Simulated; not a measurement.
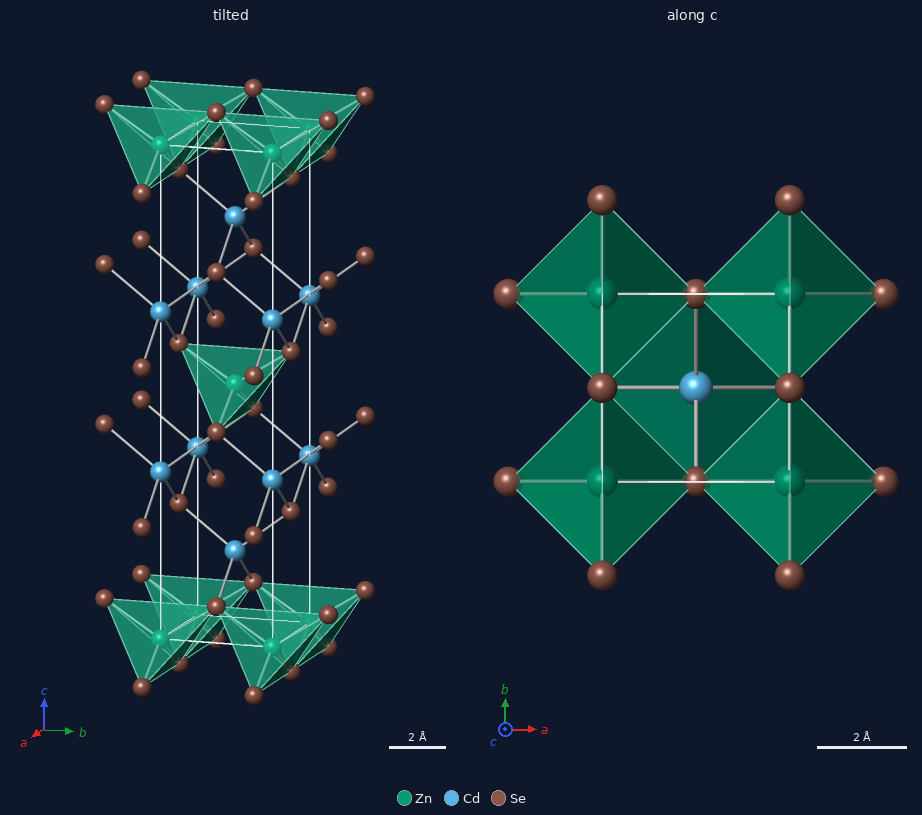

Polyhedral representation of a periodic structure, projected slightly off an axis and along the c axis. Thin lines show the conventional unit cell, with boundary atoms drawn in all their periodic places. Some atoms of the next cells are drawn as well.

ZnCd2Se3, space group I-4m2 (No. 119), a = 4.254 Å, b = 4.254 Å, c = 18.269 Å, α = 90.00°, β = 90.00°, γ = 90.00°. The cell started as a structure type filled with these elements by a generator (whether the compound takes this form wasn't checked). Earlier steps of the study may have refined or changed the cell and positions. A calculation with the program used it as input.

This one geometry was computed with an electronic-structure code (DFT, plane waves, PAW) at three levels of theory: PBE, r2SCAN and LDA.

### Which level gives the highest pressure at this volume, and what does that say about its equilibrium volume?

Highest: PBE (0.0 GPa), which points to the largest equilibrium volume. Lowest, with the smallest volume: LDA (-4.6 GPa). Levels within 0.5 GPa of each other can't be told apart.

### How does the band gap change with the level of theory?

LDA: a gap of 0.34 eV, direct; PBE: a gap of 0.61 eV, direct; r2SCAN: a gap of 1.11 eV, direct.

### Collect the results in a table.

| level | cutoff (eV) | k-mesh of the run's cell | gap (eV) | pressure (GPa) |
| --- | --- | --- | --- | --- |
| PBE | 420 | 10×10×10 | 0.61 | 0.0 |
| r2SCAN | 500 | 10×10×10 | 1.11 | -1.7 |
| LDA | 420 | 10×10×10 | 0.34 | -4.6 |

Gaps are taken on the k-mesh, the band path or extra points of each run.

Wall-clock times with 6 atoms in the input: LDA single point, 5.7 min; PBE single point, 6.4 min; r2SCAN single point, 9.9 min. They ran on one thread of Intel Xeon Platinum 8488C (Sapphire Rapids). Launch command: `dft run input.yaml --threads 1 --pin off --max-ram 2560MiB --backend cpu --events-out ev --progress --plain --runs-dir out`. This isn't a like-for-like benchmark. The hosts were shared, and the program was a development build.
